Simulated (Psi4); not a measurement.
# BH₃S: single-point calculation

System: BH₃S, SMILES BS.
Method: CCSD(T)/2ZaPa-NR, RHF (Psi4 1.11).

The geometry comes from this level: PBE0-D4/def2-TZVP.

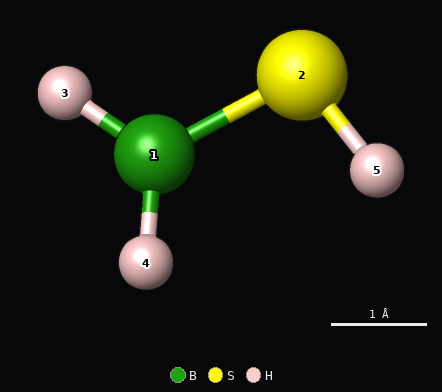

Figure 1. The structure as given in the input (ball-and-stick view, seen at a tilt; atoms are numbered from 1 in the order of the input). Bond lengths as drawn: B–H 1.19 Å, B–S 1.76 Å and H–S 1.34 Å.

## Input (bh3s.py)
```python
import psi4

psi4.set_memory(1600000000)
psi4.set_num_threads(1)
psi4.core.set_output_file('run.log', False)

with open('bh3s.xyz') as f:
    atoms = ''.join(f.readlines()[2:])
geom = psi4.geometry('0 1\n' + atoms + 'no_reorient\nno_com')

options = {'basis': '2ZaPa-NR', 'scf_type': 'df', 'cc_type': 'df', 'guess': 'sapgau', 'maxiter': 60}
psi4.set_options(options)

result = psi4.energy('ccsd(t)', molecule=geom)
print('E =', round(result, 9))
```

## File bh3s.xyz
```
5
BH3S
B     -0.392100    -0.421000     0.088100
S      0.161700     1.236900    -0.154300
H     -1.562900    -0.556400     0.264200
H      0.367100    -1.337600     0.074200
H      1.476100     1.004400    -0.313600
```

Run on 1 thread of AMD EPYC (Zen 5), 176 GiB of memory available, shared host.

Run as:
```bash
python bh3s.py
```

## Log
```
For method 'CCSD(T)', SCF Algorithm Type (re)set to DISK_DF.

   => Loading Basis Set <=

    Name: 2ZAPA-NR
    Role: ORBITAL
    Keyword: BASIS

         ---------------------------------------------------------
                                   SCF
                              RHF Reference
                        1 Threads,   1525 MiB Core
         ---------------------------------------------------------

  ==> Geometry <==

    Molecular point group: c1
    Full point group: C1

    Geometry (in Angstrom), charge = 0, multiplicity = 1:

       Center              X                  Y                   Z               Mass
    ------------   -----------------  -----------------  -----------------  -----------------
         B           -0.392100000000    -0.421000000000     0.088100000000    11.009305360000
         S            0.161700000000     1.236900000000    -0.154300000000    31.972071174400
         H           -1.562900000000    -0.556400000000     0.264200000000     1.007825032230
         H            0.367100000000    -1.337600000000     0.074200000000     1.007825032230
         H            1.476100000000     1.004400000000    -0.313600000000     1.007825032230

  Running in c1 symmetry.

  Rotational constants: A =      3.18379  B =      0.29550  C =      0.27041 [cm^-1]
  Rotational constants: A =  95447.48884  B =   8858.80855  C =   8106.77023 [MHz]
  Nuclear repulsion =   43.070548964180013

  Charge       = 0
  Multiplicity = 1
  Electrons    = 24
  Nalpha       = 12
  Nbeta        = 12

  ==> Algorithm <==

  SCF Algorithm Type is DISK_DF.
  DIIS enabled.
  MOM disabled.
  Fractional occupation disabled.
  Guess Type is SAPGAU.
  Energy threshold   = 1.00e-08
  Density threshold  = 1.00e-08
  Integral threshold = 1.00e-12

  ==> Primary Basis <==

  Basis Set: 2ZAPA-NR
    Blend: 2ZAPA-NR
    Number of shells: 31
    Number of basis functions: 63
    Number of Cartesian functions: 66
    Spherical Harmonics?: true
    Max angular momentum: 2

   => Loading Basis Set <=

    Name: (2ZAPA-NR AUX)
    Role: JKFIT
    Keyword: DF_BASIS_SCF

   => Loading Basis Set <=

    Name: SAP_HELFEM_LARGE
    Role: ORBITAL
    Keyword: SAPGAU_BASIS

  ==> Integral Setup <==

  ==> DiskDFJK: Density-Fitted J/K Matrices <==

    J tasked:                  Yes
    K tasked:                  Yes
    wK tasked:                  No
    Integrals threads:           1
    Memory [MiB]:             1144
    Algorithm:                Core
    Integral Cache:           SAVE
    Schwarz Cutoff:          1E-12
    Fitting Condition:       1E-10

   => Auxiliary Basis Set <=

  Basis Set: (2ZAPA-NR AUX)
    Blend: AUG-CC-PVTZ-JKFIT
    Number of shells: 114
    Number of basis functions: 388
    Number of Cartesian functions: 476
    Spherical Harmonics?: true
    Max angular momentum: 4

  Minimum eigenvalue in the overlap matrix is 1.2155851554E-03.
  Reciprocal condition number of the overlap matrix is 1.4923262503E-04.
    Using symmetric orthogonalization.

  ==> Pre-Iterations <==

   -------------------------------------------------------
    Irrep   Nso     Nmo     Nalpha   Nbeta   Ndocc  Nsocc
   -------------------------------------------------------
     A         63      63      12      12      12       0
   -------------------------------------------------------
    Total      63      63      12      12      12       0
   -------------------------------------------------------

  ==> Iterations <==

                           Total Energy        Delta E     RMS |[F,P]|

   @DF-RHF iter   1:  -423.24119816417090   -4.23241e+02   1.62521e-02 ADIIS/DIIS
   @DF-RHF iter   2:  -423.81240343848492   -5.71205e-01   8.27139e-03 ADIIS/DIIS
   @DF-RHF iter   3:  -423.97173008366292   -1.59327e-01   9.02280e-04 ADIIS/DIIS
   @DF-RHF iter   4:  -423.97573802835734   -4.00794e-03   3.09428e-04 ADIIS/DIIS
   @DF-RHF iter   5:  -423.97647732941675   -7.39301e-04   1.06957e-04 ADIIS/DIIS
   @DF-RHF iter   6:  -423.97659815124706   -1.20822e-04   3.70871e-05 DIIS
   @DF-RHF iter   7:  -423.97660949905668   -1.13478e-05   9.88268e-06 DIIS
   @DF-RHF iter   8:  -423.97661027020587   -7.71149e-07   1.73343e-06 DIIS
   @DF-RHF iter   9:  -423.97661028865525   -1.84494e-08   4.21881e-07 DIIS
   @DF-RHF iter  10:  -423.97661028969975   -1.04450e-09   1.05804e-07 DIIS
   @DF-RHF iter  11:  -423.97661028977529   -7.55449e-11   2.17630e-08 DIIS
   @DF-RHF iter  12:  -423.97661028977944   -4.14957e-12   4.15782e-09 DIIS
  Energy and wave function converged.

  ==> Post-Iterations <==

    Orbital Energies [Eh]
    ---------------------

    Doubly Occupied:

       1A    -91.951443     2A     -8.965575     3A     -7.634628
       4A     -6.646165     5A     -6.644601     6A     -6.643693
       7A     -0.995961     8A     -0.690544     9A     -0.578899
      10A     -0.501171    11A     -0.454902    12A     -0.405557

    Virtual:

      13A      0.041924    14A      0.047654    15A      0.050285
      16A      0.054979    17A      0.089154    18A      0.102604
      19A      0.110419    20A      0.131398    21A      0.140496
      22A      0.157312    23A      0.171011    24A      0.215295
      25A      0.239696    26A      0.300540    27A      0.318646
      28A      0.337943    29A      0.474199    30A      0.539389
      31A      0.543552    32A      0.706329    33A      0.720135
      34A      0.720432    35A      0.744442    36A      0.766094
      37A      0.857419    38A      0.875787    39A      0.923983
      40A      0.959519    41A      0.973506    42A      1.030681
      43A      1.057570    44A      1.280889    45A      1.291440
      46A      1.305688    47A      1.529210    48A      1.569910
      49A      1.602541    50A      1.830688    51A      1.894494
      52A      1.995763    53A      2.135085    54A      2.167565
      55A      2.409745    56A      2.531256    57A      2.799662
      58A      2.842856    59A      3.950202    60A      3.995514
      61A      4.055961    62A      4.125461    63A      4.220568

    Final Occupation by Irrep:
              A
    DOCC [    12 ]
    NA   [    12 ]
    NB   [    12 ]

  @DF-RHF Final Energy:  -423.97661028977944

   => Energetics <=

    Nuclear Repulsion Energy =             43.0705489641800128
    One-Electron Energy =                -669.8680410172282791
    Two-Electron Energy =                 202.8208817632688010
    Total Energy =                       -423.9766102897794440

Computation Completed

Properties will be evaluated at   0.000000,   0.000000,   0.000000 [a0]

Properties computed using the SCF density matrix

 Multipole Moments:

 ------------------------------------------------------------------------------------
     Multipole            Electronic (a.u.)      Nuclear  (a.u.)        Total (a.u.)
 ------------------------------------------------------------------------------------

 L = 1.  Multiply by 2.5417464519 to convert [e a0] to [Debye]
 Dipole X            :         -1.3737034            1.7139816            0.3402782
 Dipole Y            :        -31.9546748           31.7394621           -0.2152128
 Dipole Z            :          3.7602955           -3.7860663           -0.0257708
 Magnitude           :                                                    0.4034475

 ------------------------------------------------------------------------------------

	total time  =          1 seconds =       0.02 minutes
  Constructing Basis Sets for FNOCC...

   => Loading Basis Set <=

    Name: (2ZAPA-NR AUX)
    Role: JKFIT
    Keyword: DF_BASIS_SCF

   => Loading Basis Set <=

    Name: (2ZAPA-NR AUX)
    Role: RIFIT
    Keyword: DF_BASIS_CC

        *******************************************************
        *                                                     *
        *                       DF-CCSD                       *
        *                 Density-fitted CCSD                 *
        *                                                     *
        *                                                     *
        *******************************************************

  ==> 3-index integrals <==

 => Primary Basis Set <=

  Basis Set: 2ZAPA-NR
    Blend: 2ZAPA-NR
    Number of shells: 31
    Number of basis functions: 63
    Number of Cartesian functions: 66
    Spherical Harmonics?: true
    Max angular momentum: 2

 => Auxiliary Basis Set <=

  Basis Set: (2ZAPA-NR AUX)
    Blend: AUG-CC-PVTZ-RI
    Number of shells: 107
    Number of basis functions: 391
    Number of Cartesian functions: 492
    Spherical Harmonics?: true
    Max angular momentum: 4

  DFTensor Memory: Qso construction needs 0.024 GiB; user supplied 1.416 GiB.
    Number of auxiliary functions:         391

  ==> Memory <==

        Total memory available:              1.490 [GiB]
        CCSD memory requirements:            0.030 [GiB]
            3-index integrals:               0.010 [GiB]
            CCSD intermediates:              0.020 [GiB]
        (T) algorithm:                       0.006 [GiB] (low-memory)

  ==> Input parameters <==

        Freeze core orbitals?                  no
        Use frozen natural orbitals?           no
        r_convergence:                  1.000e-07
        e_convergence:                  1.000e-06
        Number of DIIS vectors:                 8
        Number of frozen core orbitals:         0
        Number of active occupied orbitals:    12
        Number of active virtual orbitals:     51
        Number of frozen virtual orbitals:      0

  Begin singles and doubles coupled cluster iterations

   Iter  DIIS          Energy       d(Energy)          |d(T)|     time
      0   0 1   -0.2695987517   -0.2695987517    0.2787388199        0
      1   1 1   -0.2916415388   -0.0220427871    0.0566726326        0
      2   2 1   -0.2986084782   -0.0069669394    0.0194454478        0
      3   3 1   -0.3015367054   -0.0029282272    0.0094631208        1
      4   4 1   -0.3014824340    0.0000542714    0.0032950773        0
      5   5 1   -0.3015132174   -0.0000307834    0.0011543585        0
      6   6 1   -0.3015070183    0.0000061990    0.0002915613        0
      7   7 1   -0.3015074495   -0.0000004312    0.0000665688        1
      8   8 1   -0.3015080252   -0.0000005757    0.0000181606        0
      9   8 2   -0.3015077868    0.0000002384    0.0000051735        0
     10   8 3   -0.3015078217   -0.0000000349    0.0000016897        0
     11   8 4   -0.3015078400   -0.0000000183    0.0000004977        1
     12   8 5   -0.3015078557   -0.0000000157    0.0000001589        0
     13   8 6   -0.3015078604   -0.0000000047    0.0000000461        0

  CCSD iterations converged!

        T1 diagnostic:                        0.011201723547
        D1 diagnostic:                        0.047841816759

        OS MP2 correlation energy:           -0.207436040776
        SS MP2 correlation energy:           -0.062162710928
        MP2 correlation energy:              -0.269598751705
      * MP2 total energy:                  -424.246209041484

        OS CCSD correlation energy:          -0.240984983292
        SS CCSD correlation energy:          -0.060522877130
        CCSD correlation energy:             -0.301507860423
      * CCSD total energy:                 -424.278118150202

  Total time for CCSD iterations:       3.16 s (user)
                                        0.22 s (system)
                                           3 s (total)

  Time per iteration:                   0.24 s (user)
                                        0.02 s (system)
                                        0.23 s (total)

	total time  =          3 seconds =       0.05 minutes

        *******************************************************
        *                                                     *
        *                      CCSD(T)                        *
        *                                                     *
        *******************************************************

        Using low-memory algorithm.

        num_threads:                      1
        available memory:        1525.88 mb
        memory requirements:        6.46 mb

        Number of abc combinations: 23426

        Computing (T) correction...

        % complete  total time
              10.0         0 s
              20.0         1 s
              30.0         1 s
              40.0         1 s
              50.0         1 s
              60.0         1 s
              70.0         1 s
              80.0         2 s
              90.0         2 s

        (T) energy                            -0.008614345217

        CCSD(T) correlation energy            -0.310122205639
      * CCSD(T) total energy                -424.286732495419

	total time  =          2 seconds =       0.03 minutes

	total time  =          2 seconds =       0.03 minutes
```

## Standard output
```
E = -424.286732495
```

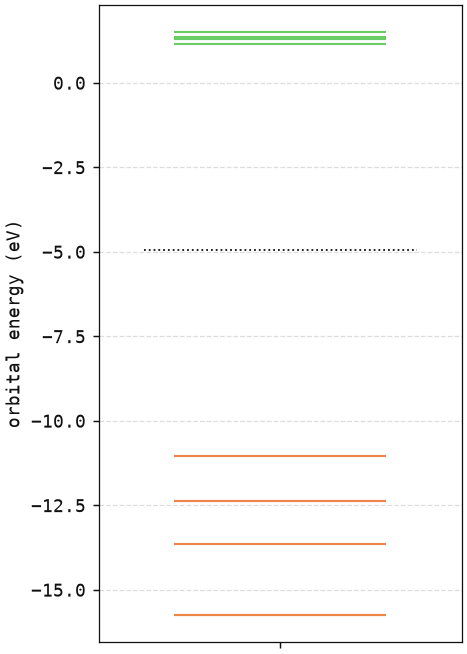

Figure 2. Orbital energies near the frontier (SCF reference); the dotted line parts filled from empty levels, and levels within 0.02 eV of each other stand side by side. Highest filled −11.04 eV, lowest empty 1.14 eV, 12.18 eV apart.

## Key numbers

| quantity | value |
| --- | --- |
| outcome | converged |
| total energy | −424.286732 hartree |
| SCF energy | −423.976610 hartree |
| MP2 energy | −424.246209 hartree |
| CCSD energy | −424.278118 hartree |
| correlation energy | −0.310122 hartree |
| (T) correction | −0.008614 hartree |
| basis functions | 63 |
| T1 diagnostic | 0.011 |
| HOMO of the SCF reference | −11.04 eV |
| LUMO of the SCF reference | 1.14 eV |
| wall time | 6.9 s |
| peak memory | 0.24 GiB |

## Remarks

Settings chosen away from the usual ones: guess set to sapgau.
